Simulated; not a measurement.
# The crystal structure of PbO

PbO (space group P6₃mc, No. 186), a = 4.171 Å and c = 5.598 Å. Cell and atoms were relaxed with PBEsol.

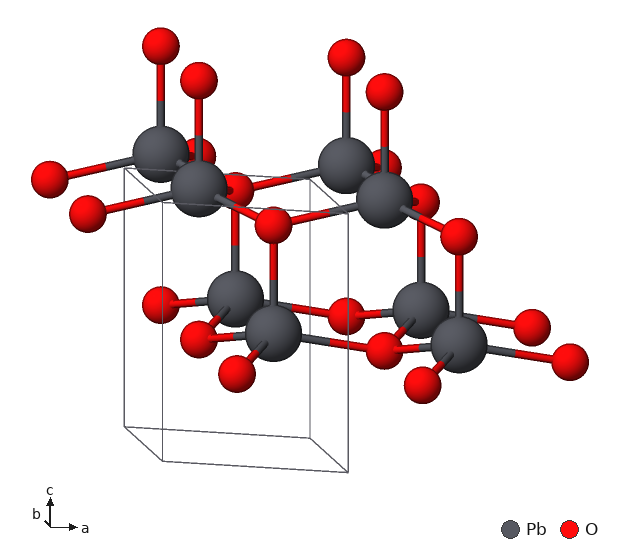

Thin lines mark the conventional cell. Atoms beyond the cell are drawn where they complete the neighbours of those inside.

## Questions

1. How many O atoms surround each Pb, and how are they arranged?
2. And seen from O: to which atoms is it bound?
3. Which formula do these two numbers give?

## Answers

1. Four O, at the corners of a distorted tetrahedron, 2.34–2.45 Å away.
2. To four Pb.
3. Each Pb has 4 bonds to O and each O has 4 to Pb, so there is 4/4 = 1 O for each Pb: PbO.

The structure was constructed for the calculation and doesn't come from an experiment.

Cost of the run (cell relaxation, PBEsol, PbO, 4 atoms, k-mesh 9×9×4, cutoff 420 eV): 4.9 s of wall time on 4 threads of Arm Neoverse V1, shared host.
